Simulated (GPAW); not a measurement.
# Charge redistribution in Cu₅Si

Cu₅Si in the trigonal space group R32; a = 4.499 Å and c = 12.424 Å. Plotted is the density by PBE in GPAW (a 450 eV cutoff and 6 × 6 × 6 k-points) minus the superposed densities of free spherical atoms, in a plane that holds the shortest Cu–Si distance. The cell and the atoms were relaxed with PBE first. Green marks more electrons than in the free atoms, pink fewer; grey discs hide the 0.65 Å about each nucleus in or near the plane. Values under −0.11 e/Å³, found near nuclei, share the last colour.

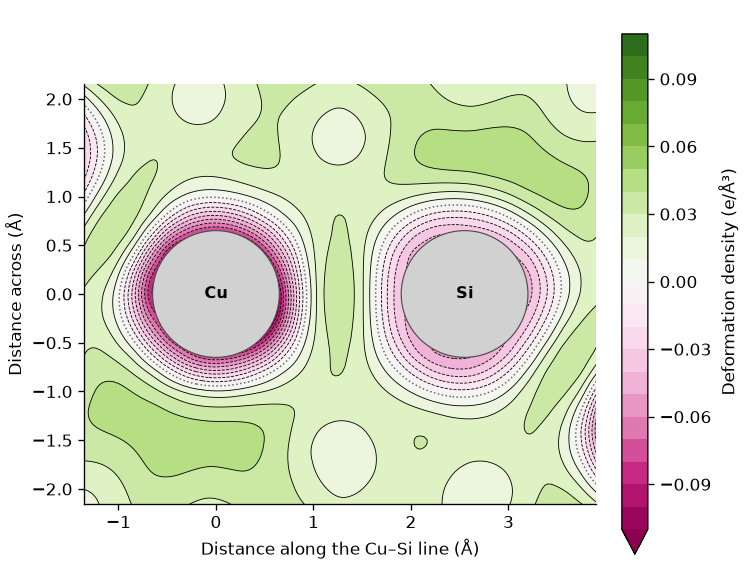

Cu and Si are 2.55 Å apart, and the deformation density between them is highest about halfway, at 0.040 e/Å³. In the whole cell, more than half an ångström from the nuclei, the deformation density runs from −0.184 to 0.049 e/Å³. The run says nothing on whether this crystal structure is the stable one.

Unless a measurement is named, the values are calculated.

Run time: 21 s on 4 MPI ranks of Arm Neoverse V1, shared host (GPAW, SCF and density, PBE, Cu5Si, 6 atoms, k-mesh 6×6×6, cutoff 450 eV).
